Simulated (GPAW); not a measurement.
# A Ag chain with two Co atoms in line: relaxation, then transmission at several levels, part 2 of 3

How well does a Ag chain with two Co atoms in line conduct once its atoms have relaxed, and how much do cheaper levels lose?

GPAW 26.7.0; GPAW LCAO, PAW setups; relaxation of the junction within the symmetry of its start, lead ends held (the session's first sound run).

So far, conductance (G₀): step 3 (double-zeta polarised basis) 0.986.

## Step 4: GPAW, szp: basis = "szp(dzp)"

Level of this step: GPAW LCAO, PAW setups; Landauer transmission from Green's functions with principal layers (ASE), zero bias (GPAW).

One radial function a shell plus polarisation makes the matrices smaller; the question is what that costs.

Input file run.py:

```python
import json
import numpy as np
from ase import Atoms
from ase.transport.calculators import TransportCalculator
from gpaw import GPAW, FermiDirac
from gpaw.lcao.tools import get_lcao_hamiltonian
from scipy.linalg import eigh

# The junction with lead layers at both ends, along the third cell vector
device = Atoms(
    ['Ag', 'Ag', 'Ag', 'Ag', 'Ag', 'Ag', 'Ag', 'Co', 'Co', 'Ag', 'Ag', 'Ag', 'Ag', 'Ag', 'Ag', 'Ag'],
    positions=[
        [4.50000, 4.50000, 1.33000],
        [4.50000, 4.50000, 3.99000],
        [4.50000, 4.50000, 6.65000],
        [4.50000, 4.50000, 9.31000],
        [4.50000, 4.50000, 11.97000],
        [4.50000, 4.50000, 14.63000],
        [4.50000, 4.50000, 17.25291],
        [4.50000, 4.50000, 19.75476],
        [4.50000, 4.50000, 21.77624],
        [4.50000, 4.50000, 24.27809],
        [4.50000, 4.50000, 26.90100],
        [4.50000, 4.50000, 29.56100],
        [4.50000, 4.50000, 32.22100],
        [4.50000, 4.50000, 34.88100],
        [4.50000, 4.50000, 37.54100],
        [4.50000, 4.50000, 40.20100]],
    cell=[[9.0, 0.0, 0.0], [0.0, 9.0, 0.0], [0.0, 0.0, 41.531]],
    pbc=True,
    magmoms=[0.0, 0.0, 0.0, 0.0, 0.0, 0.0, 0.0, 2.0, 2.0, 0.0, 0.0, 0.0, 0.0, 0.0, 0.0, 0.0])

# One principal layer of the lead: the first 4 atoms of the device
lead = Atoms(
    ['Ag', 'Ag', 'Ag', 'Ag'],
    positions=[
        [4.50000, 4.50000, 1.33000],
        [4.50000, 4.50000, 3.99000],
        [4.50000, 4.50000, 6.65000],
        [4.50000, 4.50000, 9.31000]],
    cell=[[9.0, 0.0, 0.0], [0.0, 9.0, 0.0], [0.0, 0.0, 10.64]],
    pbc=True,
    magmoms=[0.0, 0.0, 0.0, 0.0])

settings = dict(mode='lcao', basis='szp(dzp)', xc='PBE', h=0.18,
                occupations=FermiDirac(0.1), maxiter=250,
                mixer=dict(beta=0.05, nmaxold=8, weight=100.0),
                convergence=dict(density=0.0001))
energies = np.arange(-2, 2 + 1e-9, 0.025)
eta = 0.0001
n1, n2 = 1, 1
# k and -k transmit alike, so half of the mesh across the current serves
mesh = [(i, j) for i in range(n1) for j in range(n2) if (i, j) <= (-i % n1, -j % n2)]
weights = np.array([1 if (i, j) == (-i % n1, -j % n2) else 2 for i, j in mesh]) / (n1 * n2)


def ground_state(atoms, size, txt):
    atoms.calc = GPAW(kpts={'size': size, 'gamma': True}, symmetry={'tolerance': 1e-3}, txt=txt, **settings)
    atoms.get_potential_energy()
    return atoms.calc.get_fermi_level()


def blocks(atoms, fermi, points, nz, cells):
    """H - E_F S and S between cell 0 and the cells above it, at each point across the current."""
    kz = np.arange(nz) / nz
    calc = atoms.calc.fixed_density(kpts=[(*k, z) for k in points for z in kz], symmetry='off', txt=None)
    H, S = get_lcao_hamiltonian(calc)
    H = (H - fermi * S).reshape(len(H), len(points), nz, *S.shape[1:])
    S = S.reshape(H.shape[1:])
    phases = [np.exp(-2j * np.pi * kz * R) / nz for R in cells]
    return [(np.einsum('skzij,z->ksij', H, p), np.einsum('kzij,z->kij', S, p)) for p in phases]


def pair(a, b):
    return np.block([[a, b], [b.T.conj(), a]])


def count_channels(h, s, cells, nk=240):
    """Half the number of times that the lead's bands cross each energy, unfolded to its shortest repeat."""
    b = len(h) // cells
    bands = []
    for k in (np.arange(nk + 1) + 0.5) / nk:
        hk, sk = h[:b, :b].copy(), s[:b, :b].copy()
        for R in range(1, cells):
            phase, block = np.exp(2j * np.pi * k * R), slice(R * b, (R + 1) * b)
            hk += h[:b, block] * phase + (h[:b, block] * phase).T.conj()
            sk += s[:b, block] * phase + (s[:b, block] * phase).T.conj()
        w, u = eigh(sk)
        x = u[:, w > 1e-5] / w[w > 1e-5]**0.5  # drop near-dependent combinations
        bands.append(np.r_[eigh(x.T.conj() @ hk @ x, eigvals_only=True), [1e9] * (w <= 1e-5).sum()])
    below = np.array(bands)[:, :, None] < energies
    return (below[1:] != below[:-1]).sum((0, 1)) / 2


fermi_lead = ground_state(lead, (1, 1, 11), 'lead.txt')
fermi_device = ground_state(device, (1, 1, 2), 'device.txt')
T, channels, eigen, tail, misfit, shifts = [], [], [], 0.0, 0.0, []
for first in range(0, len(mesh), 217):
    points = [(i / n1, j / n2) for i, j in mesh[first:first + 217]]
    (H0k, S0k), (H1k, S1k), (H2k, _) = blocks(lead, fermi_lead, points, 5, range(3))
    [(Hk, Sk)] = blocks(device, fermi_device, points, 2, [0])
    tail = max(tail, abs(H2k).max())
    for H0, S0, H1, S1, H, S in zip(H0k, S0k, H1k, S1k, Hk, Sk):
        n = len(S0)
        # Shift the lead onto the potential of the device's first layer
        shift = ((H[:, 0, 0] - H0[:, 0, 0]) / S0[0, 0]).real.mean()
        shifts.append(shift)
        misfit = max(misfit, abs(H[:, :n, :n] - H0 - shift * S0).max())
        Tk, Ck, Ek = [], [], []
        for s in range(len(H)):
            t = s % len(H0)  # a lead without moments serves both spins
            h1, s1 = pair(H0[t] + shift * S0, H1[t] + shift * S1), pair(S0, S1)
            leads = dict(h1=h1, s1=s1, energies=energies, eta=eta, eta1=eta, eta2=eta)
            calc = TransportCalculator(h=H[s], s=S, eigenchannels=3, **leads)
            Tk.append(calc.get_transmission())
            Ek.append(np.sort(calc.eigenchannels_ne, axis=0)[::-1])
            Ck.append(count_channels(h1, s1, 8))
        T.append(Tk)
        channels.append(Ck)
        eigen.append(Ek)
T, channels = np.array(T), np.array(channels)
mean, open_channels = np.einsum('kse,k->se', T, weights), np.einsum('kse,k->se', channels, weights)

print(f'basis functions: device {len(S)}, principal layer {n}')
print(f'Fermi level: lead {fermi_lead:.4f} eV, device {fermi_device:.4f} eV; lead shifted by {np.mean(shifts):.4f} eV')
print(f'largest coupling past the next layer {tail:.2e} eV, largest misfit of the first layer {misfit:.3f} eV')
print('  E-E_F (eV)   ' + 'T up        T down      channels up  channels down')
for e, t, c in zip(energies, mean.T, open_channels.T):
    print(f'{e:10.3f}  ', *[f'{x:11.4e}' for x in t], *[f'{x:9.4f}' for x in c])

kT = 8.617333e-5 * 300
fine = np.linspace(energies[0], energies[-1], 4001)
both = np.exp(np.interp(fine, energies, np.log(np.maximum(mean.sum(0) * 2 / len(mean), 1e-30))))
fermi = lambda mu: 1 / (1 + np.exp(np.clip((fine - mu) / kT, -200, 200)))
slope = fermi(0) * (1 - fermi(0)) / kT
G = np.trapezoid(both * slope, fine) / 2
seebeck = -np.trapezoid(both * slope * fine, fine) / (2 * G * 300) * 1e6
print(f'conductance at 300 K: {G:.5g} G0 a cell; thermopower {seebeck:.4g} uV/K')
bias = [0.1, 0.2, 0.5, 1.0, 1.5, 2.0]
current = [38.74 * np.trapezoid(both * (fermi(V / 2) - fermi(-V / 2)), fine) for V in bias]
for V, I in zip(bias, current):
    print(f'current from the zero-bias T(E) at {V} V: {I:.5g} uA')
zero = abs(energies).argmin()
json.dump(dict(energies=energies.tolist(), T=mean.tolist(), channels=open_channels.tolist(), G=G, seebeck=seebeck,
               bias=bias, current=current, tail=tail, misfit=misfit, shift=np.mean(shifts), n_device=len(S), n_lead=n,
               fermi=[fermi_lead, fermi_device], energy=device.get_potential_energy(),
               moments=device.get_magnetic_moments().tolist(), mesh=mesh, weights=weights.tolist(),
               T_k=T[:, :, zero].tolist(), eigen=np.array(eigen[0]).tolist()), open('result.json', 'w'))
```

The run is started by

```bash
$ OMP_NUM_THREADS=1 OPENBLAS_NUM_THREADS=1 python run.py
```

Output:

```text
basis functions: device 228, principal layer 60
Fermi level: lead -3.7324 eV, device -3.4660 eV; lead shifted by -0.0076 eV
largest coupling past the next layer 3.56e-05 eV, largest misfit of the first layer 0.027 eV
  E-E_F (eV)   T up        T down      [channel counts left out]
    -2.000    3.4251e-01  4.0787e-02
    -1.975    3.1679e-01  3.2192e-02
    -1.950    2.9088e-01  2.4998e-02
    -1.925    2.6519e-01  1.9027e-02
    -1.900    2.4036e-01  1.4136e-02
    -1.875    2.1705e-01  1.0209e-02
    -1.850    1.9580e-01  7.1374e-03
    -1.825    1.7679e-01  4.8047e-03
    -1.800    1.5943e-01  3.0541e-03
    -1.775    1.3954e-01  1.5731e-03
    -1.750    1.1992e-01  1.9404e-04
    -1.725    1.5383e-01  2.3613e-05
    -1.700    3.5932e-01  3.3034e-06
    -1.675    2.7978e-01  6.0108e-05
    -1.650    5.2386e-03  1.4014e-04
    -1.625    3.4260e-05  1.9494e-04
[...]
1.825    9.9747e-01  9.8991e-01
     1.850    9.9751e-01  9.9016e-01
     1.875    9.9755e-01  9.9041e-01
     1.900    9.9759e-01  9.9065e-01
     1.925    9.9763e-01  9.9089e-01
     1.950    9.9767e-01  9.9113e-01
     1.975    9.9770e-01  9.9137e-01
     2.000    9.9774e-01  9.9160e-01
conductance at 300 K: 0.99106 G0 a cell; thermopower -0.03984 uV/K
current from the zero-bias T(E) at 0.1 V: 7.6786 uA
current from the zero-bias T(E) at 0.2 V: 15.357 uA
current from the zero-bias T(E) at 0.5 V: 38.379 uA
current from the zero-bias T(E) at 1.0 V: 76.036 uA
current from the zero-bias T(E) at 1.5 V: 110.69 uA
current from the zero-bias T(E) at 2.0 V: 148.11 uA
```

It took 3.1 min on 1 thread of Arm Neoverse V1, shared host; peak memory 2.6 GiB.

Numbers from this step:

| Quantity | Value |
| --- | --- |
| conductance | 0.9911 G₀ |
| largest misfit of the first principal layer | 0.02665 eV |
| shift that aligns the lead | -0.007575 eV |
| basis functions of the junction | 228 |
| basis functions of a principal layer | 60 |
| transmission at the Fermi level, spin up | 0.9842 |
| transmission at the Fermi level, spin down | 0.9980 |

Each spin. Table of transmission, zone mean by energy, zero at the Fermi level:

| energy (eV) | T, spin up | T, spin down |
| --- | --- | --- |
| -2.0000 | 0.343 | 0.0408 |
| -1.7500 | 0.120 | 1.9e-4 |
| -1.7000 | 0.359 | 3.3e-6 |
| -1.5000 | 0 | 0 |
| -1.2500 | 3.0e-11 | 2.6e-9 |
| -1.0000 | 0.982 | 0.933 |
| -0.7500 | 0.970 | 0.985 |
| -0.5000 | 0.976 | 0.995 |
| -0.2500 | 0.981 | 0.998 |
| 0.0000 | 0.984 | 0.998 |
| 0.2500 | 0.987 | 0.994 |
| 0.5000 | 0.990 | 0.765 |
| 0.7500 | 0.992 | 0.924 |
| 1.0000 | 0.994 | 0.974 |
| 1.2500 | 0.996 | 0.983 |
| 1.5000 | 0.997 | 0.986 |
| 1.7500 | 0.997 | 0.989 |
| 2.0000 | 0.998 | 0.992 |

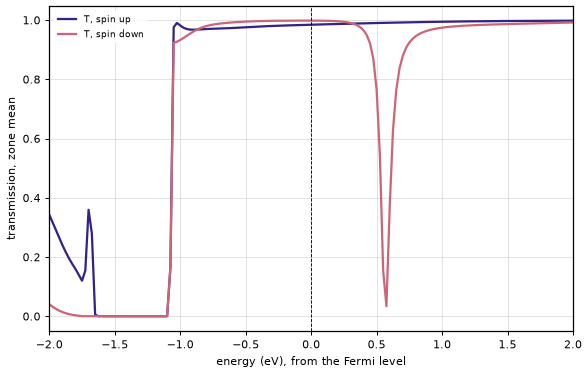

Transmission, zone mean against energy.

Not self-consistent under bias; the bias window is split evenly. Table of current through one cell, from the zero-bias transmission by bias:

| bias (V) | current through one cell, from the zero-bias transmission (μA) |
| --- | --- |
| 0.100 | 7.68 |
| 0.200 | 15.4 |
| 0.500 | 38.4 |
| 1.000 | 76.0 |
| 1.500 | 111 |
| 2.000 | 148 |

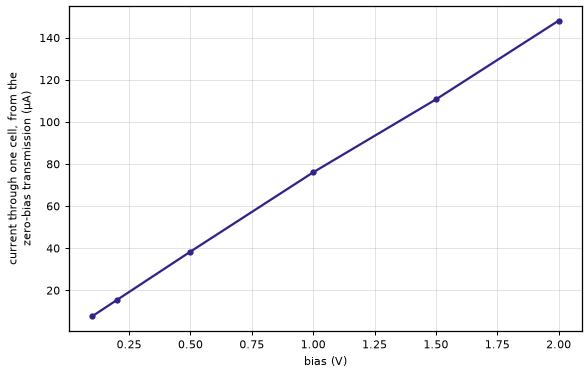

Current through one cell, from the zero-bias transmission against bias.

Transmission of the three most open eigenchannels against energy, zero at the Fermi level:

| energy (eV) | channel 1 up | channel 2 up | channel 3 up | channel 1 down | channel 2 down | channel 3 down |
| --- | --- | --- | --- | --- | --- | --- |
| -2.000 | 0.185 | 0.0786 | 0.0786 | 0.0345 | 0.00313 | 0.00313 |
| -1.500 | 0 | 0 | 0 | 0 | 0 | 0 |
| -1.000 | 0.982 | 9.7e-12 | 0 | 0.933 | 5.2e-11 | 0 |
| -0.500 | 0.976 | 1.5e-11 | 0 | 0.995 | 4.1e-11 | 0 |
| 0.000 | 0.984 | 1.3e-11 | 0 | 0.998 | 3.9e-11 | 0 |
| 0.500 | 0.990 | 1.1e-11 | 0 | 0.765 | 2.2e-10 | 0 |
| 1.000 | 0.994 | 7.9e-12 | 0 | 0.974 | 5.1e-12 | 0 |
| 1.500 | 0.997 | 4.3e-12 | 0 | 0.986 | 5.6e-12 | 0 |
| 2.000 | 0.998 | 0 | 0 | 0.992 | 2.6e-12 | 0 |

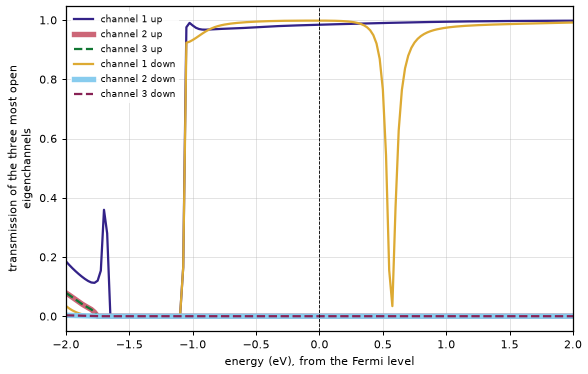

Transmission of the three most open eigenchannels against energy.

Site moment by atom:

| atom | site moment (μB) |
| --- | --- |
| Ag1 | 0.00 |
| Ag2 | 0.00 |
| Ag3 | 0.00 |
| Ag4 | 0.00 |
| Ag5 | 0.00 |
| Ag6 | 0.00 |
| Ag7 | 0.03 |
| Co8 | 2.37 |
| Co9 | 2.37 |
| Ag10 | 0.03 |
| Ag11 | 0.00 |
| Ag12 | 0.00 |
| Ag13 | 0.00 |
| Ag14 | 0.00 |
| Ag15 | 0.00 |
| Ag16 | 0.00 |

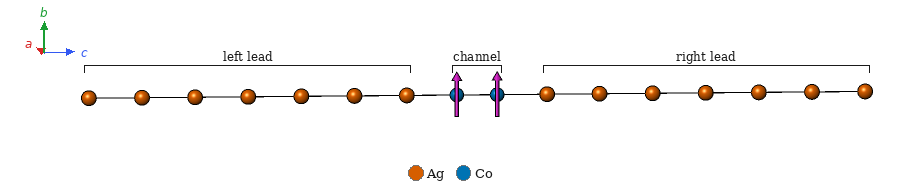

Site moment as arrows, the longest 2.37 μB. Up and down stand for the sign. Arrows give size and sign along the axis of quantisation, drawn up and down the page.

The conductance, 0.991 G₀, lies 0.5 % above that of the dzp run.

## Step 5: GPAW, sz: basis = "sz(dzp)"

One function for each valence shell of the setup, as for a first survey of a large system.

Edit run.py of step 4 so:

```diff
@@ -44,3 +44,3 @@
 
-settings = dict(mode='lcao', basis='szp(dzp)', xc='PBE', h=0.18,
+settings = dict(mode='lcao', basis='sz(dzp)', xc='PBE', h=0.18,
                 occupations=FermiDirac(0.1), maxiter=250,
```

Output:

```text
basis functions: device 180, principal layer 48
Fermi level: lead -3.7323 eV, device -3.4283 eV; lead shifted by -0.0076 eV
largest coupling past the next layer 3.59e-05 eV, largest misfit of the first layer 0.030 eV
  E-E_F (eV)   T up        T down      channels up  channels down
    -2.000    8.3958e-01  1.1538e-01    3.0000    3.0000
    -1.975    8.1108e-01  9.8861e-02    3.0000    3.0000
    -1.950    7.8266e-01  8.4077e-02    3.0000    3.0000
[...]
1.975    9.4030e-01  9.9664e-01    1.0000    1.0000
     2.000    9.3956e-01  9.9623e-01    1.0000    1.0000
conductance at 300 K: 0.98289 G0 a cell; thermopower 0.3348 uV/K
current from the zero-bias T(E) at 0.1 V: 7.6145 uA
current from the zero-bias T(E) at 0.2 V: 15.223 uA
current from the zero-bias T(E) at 0.5 V: 37.951 uA
current from the zero-bias T(E) at 1.0 V: 74.552 uA
current from the zero-bias T(E) at 1.5 V: 105.87 uA
current from the zero-bias T(E) at 2.0 V: 141.24 uA
```

It took 2.4 min on 1 thread; peak memory 2.6 GiB.

This step gave:

* conductance: 0.9829 G₀
* largest coupling past the next principal layer: 3.59e-5 eV
* largest misfit of the first principal layer: 0.02976 eV
* shift that aligns the lead: -0.007557 eV
* basis functions of the junction: 180
* basis functions of a principal layer: 48
* transmission at the Fermi level, spin up: 0.9858
* transmission at the Fermi level, spin down: 0.9807

The conductance, 0.983 G₀, lies 0.3 % below that of the dzp run.

## Step 6: revPBE in the dzp basis: xc = "revPBE"

Back in the dzp basis, the functional changes from PBE to revPBE, to set the spread between functionals beside that between bases.

Edit run.py of step 5 so:

```diff
@@ -44,3 +44,3 @@
 
-settings = dict(mode='lcao', basis='sz(dzp)', xc='PBE', h=0.18,
+settings = dict(mode='lcao', basis='dzp', xc='revPBE', h=0.18,
                 occupations=FermiDirac(0.1), maxiter=250,
```

Output:

```text
basis functions: device 408, principal layer 108
Fermi level: lead -3.6270 eV, device -3.4681 eV; lead shifted by -0.0019 eV
largest coupling past the next layer 3.58e-05 eV, largest misfit of the first layer 0.019 eV
  E-E_F (eV)   T up        T down      [channel counts left out]
    -2.000    3.5235e-01  1.9930e-01
    -1.975    3.1481e-01  1.5699e-01
    -1.950    2.7882e-01  1.2137e-01
[...]
1.975    9.9849e-01  9.7939e-01
     2.000    9.9839e-01  9.7915e-01
conductance at 300 K: 0.98277 G0 a cell; thermopower -0.04752 uV/K
current from the zero-bias T(E) at 0.1 V: 7.6147 uA
current from the zero-bias T(E) at 0.2 V: 15.231 uA
current from the zero-bias T(E) at 0.5 V: 38.098 uA
current from the zero-bias T(E) at 1.0 V: 76.297 uA
current from the zero-bias T(E) at 1.5 V: 114.5 uA
current from the zero-bias T(E) at 2.0 V: 151.88 uA
```

Run time: 5.5 min. Hardware: 1 thread; peak memory 2.7 GiB.

Numbers from this step:

| Quantity | Value |
| --- | --- |
| conductance | 0.9828 G₀ |
| largest coupling past the next principal layer | 3.58e-5 eV |
| largest misfit of the first principal layer | 0.01926 eV |
| shift that aligns the lead | -0.001879 eV |
| basis functions of the junction | 408 |
| basis functions of a principal layer | 108 |
| transmission at the Fermi level, spin up | 0.9749 |
| transmission at the Fermi level, spin down | 0.9904 |

Each spin. The transmission, zone mean by energy, zero at the Fermi level:

| energy (eV) | T, spin up | T, spin down |
| --- | --- | --- |
| -2.000 | 0.352 | 0.199 |
| -1.800 | 0.0959 | 0.0143 |
| -1.600 | 0 | 3.3e-11 |
| -1.400 | 2.7e-10 | 4.7e-11 |
| -1.200 | 6.3e-10 | 1.8e-8 |
| -1.000 | 0.921 | 0.831 |
| -0.800 | 0.965 | 0.986 |
| -0.600 | 0.972 | 0.997 |
| -0.400 | 0.973 | 0.996 |
| -0.200 | 0.973 | 0.993 |
| 0.000 | 0.975 | 0.990 |
| 0.200 | 0.979 | 0.991 |
| 0.400 | 0.984 | 0.992 |
| 0.600 | 0.988 | 0.990 |
| 0.800 | 0.991 | 0.991 |
| 1.000 | 0.994 | 0.989 |
| 1.200 | 0.996 | 0.988 |
| 1.400 | 0.998 | 0.985 |
| 1.600 | 0.999 | 0.983 |
| 1.800 | 0.999 | 0.981 |
| 2.000 | 0.998 | 0.979 |

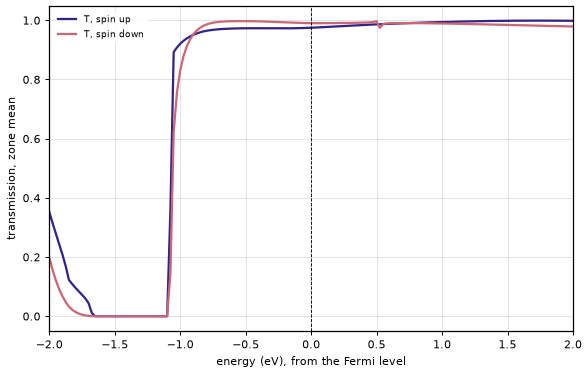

Transmission, zone mean against energy.

The conductance, 0.983 G₀, lies 0.3 % below that of the dzp run.

## Step 7: The structure as built: geometry = "as built"

The dzp basis with PBE on the structure as first built shows what the relaxation was worth.

Edit run.py of step 6 so:

```diff
@@ -18,6 +18,6 @@
         [4.50000, 4.50000, 14.63000],
-        [4.50000, 4.50000, 17.25291],
-        [4.50000, 4.50000, 19.75476],
-        [4.50000, 4.50000, 21.77624],
-        [4.50000, 4.50000, 24.27809],
+        [4.50000, 4.50000, 17.29000],
+        [4.50000, 4.50000, 19.69050],
+        [4.50000, 4.50000, 21.84050],
+        [4.50000, 4.50000, 24.24100],
         [4.50000, 4.50000, 26.90100],
@@ -44,3 +44,3 @@
 
-settings = dict(mode='lcao', basis='dzp', xc='revPBE', h=0.18,
+settings = dict(mode='lcao', basis='dzp', xc='PBE', h=0.18,
                 occupations=FermiDirac(0.1), maxiter=250,
```

Output:

```text
basis functions: device 408, principal layer 108
Fermi level: lead -3.7835 eV, device -3.6151 eV; lead shifted by -0.0029 eV
largest coupling past the next layer 3.56e-05 eV, largest misfit of the first layer 0.019 eV
  E-E_F (eV)   T up        T down      [channel counts left out]
    -2.000    4.3066e-01  1.1679e-01
    -1.975    3.9985e-01  8.6004e-02
    -1.950    3.7023e-01  6.2877e-02
[...]
1.975    9.9505e-01  9.7241e-01
     2.000    9.9479e-01  9.7212e-01
conductance at 300 K: 0.98674 G0 a cell; thermopower -0.089 uV/K
current from the zero-bias T(E) at 0.1 V: 7.6452 uA
current from the zero-bias T(E) at 0.2 V: 15.29 uA
current from the zero-bias T(E) at 0.5 V: 38.217 uA
current from the zero-bias T(E) at 1.0 V: 76.272 uA
current from the zero-bias T(E) at 1.5 V: 113.35 uA
current from the zero-bias T(E) at 2.0 V: 144.64 uA
```

The job ended after 5.3 min (1 thread; peak memory 2.7 GiB).

Numbers from this step:

- conductance: 0.9867 G₀
- largest coupling past the next principal layer: 3.56e-5 eV
- largest misfit of the first principal layer: 0.01912 eV
- shift that aligns the lead: -0.002899 eV
- transmission at the Fermi level, spin up: 0.9756
- transmission at the Fermi level, spin down: 0.9979

Each spin. Table of transmission, zone mean by energy, zero at the Fermi level:

| energy (eV) | T, spin up | T, spin down |
| --- | --- | --- |
| -2.0000 | 0.431 | 0.117 |
| -1.7500 | 0.149 | 0.00248 |
| -1.6250 | 0.697 | 3.4e-5 |
| -1.5000 | 1.4e-10 | 8.9e-11 |
| -1.2500 | 3.5e-10 | 2.7e-9 |
| -1.0000 | 0.862 | 0.359 |
| -0.7500 | 0.933 | 0.772 |
| -0.5000 | 0.956 | 0.970 |
| -0.2500 | 0.968 | 0.996 |
| 0.0000 | 0.976 | 0.998 |
| 0.2500 | 0.983 | 0.997 |
| 0.5000 | 0.990 | 0.994 |
| 0.7500 | 0.995 | 0.992 |
| 1.0000 | 0.998 | 0.988 |
| 1.2500 | 0.999 | 0.984 |
| 1.5000 | 0.999 | 0.979 |
| 1.7500 | 0.997 | 0.975 |
| 2.0000 | 0.995 | 0.972 |

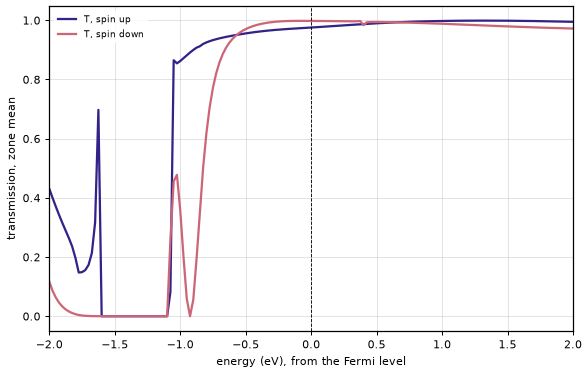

Transmission, zone mean, plotted against energy.

The conductance equals that of the dzp run to 0.2 %.

(Part 2 of 3 ends here.)

[Logs are printed without paths, hosts, clocks, repeated set-up lines and the standing remarks that a program may print on its own settings, such as how far it seeks lower states.]

[Hosts, paths, dates, database ids (printed as entryN), source tags and the programs' standing remarks are cut or masked in the printed files.]
